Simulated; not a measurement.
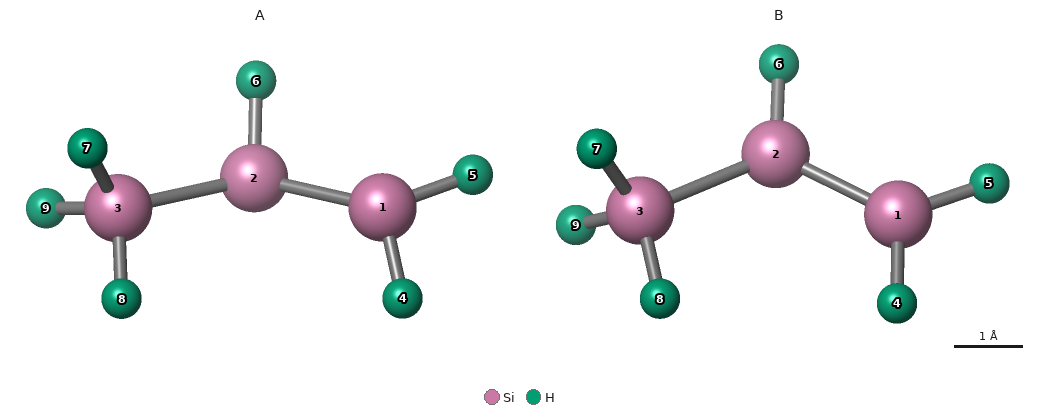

Two geometries of Si3H6, drawn at one scale. One is the start of a relaxation, the other its converged end. A ball-and-stick model, seen at a tilt.

Computed with RKS PBE0-D4/def2-SVP. (no spin polarisation; force threshold 0.02 eV/Å; at most 50 steps)

### Which of the two is the end point?

Structure B is the relaxed one. The run was meant to prepare an end point of a later path (hydrogen shift) calculation, from a guessed geometry; whether the relaxed structure still is that end point isn't judged here. After 7 geometry steps the energy has fallen by 22.5 kJ/mol. The largest force component goes from 0.71 to 0.015 eV/Å. The atom that moves furthest after the best rigid fit is Si2 (0.44 Å). By element the largest moves are Si 0.44 Å, H 0.38 Å. Among the contacts that change: Si1–Si2 2.214 → 2.144 Å, Si3–H7 1.468 → 1.496 Å, Si2–Si3 2.296 → 2.319 Å, Si1–H4 1.470 → 1.488 Å. Bond angles that change, for instance: Si1–Si2–H6 106.2° → 119.2°, H4–Si1–H5 101.4° → 114.4°, Si3–Si2–H6 107.8° → 120.2°. Cost: 13 s on 2 threads of Arm Neoverse V1, with other jobs on the host, peak memory 0.16 GiB.
